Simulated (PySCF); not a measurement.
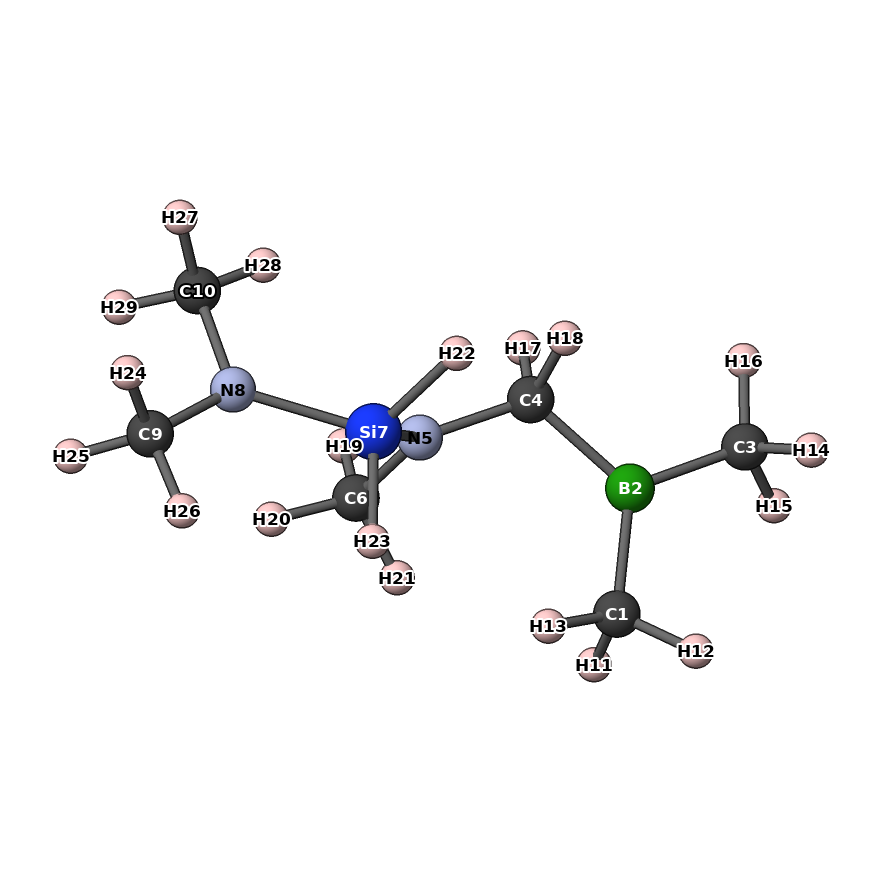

The questions are on isotropic NMR shieldings of the C atoms. The computed structure is the end point of a PBE0-D3(BJ)/def2-SVP optimisation. No frequency run is at hand to confirm it as a minimum. Method: GIAO HF/pcSseg-1 NMR shielding, non-relativistic, gas phase (PySCF 2.14.0).

### Which C atom is the most shielded (lowest chemical shift)?

C1 (181.2 ppm).

### Which C atom is the least shielded (highest chemical shift)?

C4 (141.3 ppm).

### How wide is the range of C shifts?

39.9 ppm.

List the isotropic NMR shieldings of the C atoms.

```
atom  σ (ppm)
  C1    181.2
  C3    180.3
  C4    141.3
  C6    158.5
  C9    155.6
 C10    157.8
```

Timing: the HF/pcSseg-1 NMR shielding run behind this (29 atoms in its input) took 43 s of wall time on one thread of Arm Neoverse V1, with a peak memory of 1.3 GiB. The host was shared with other jobs.
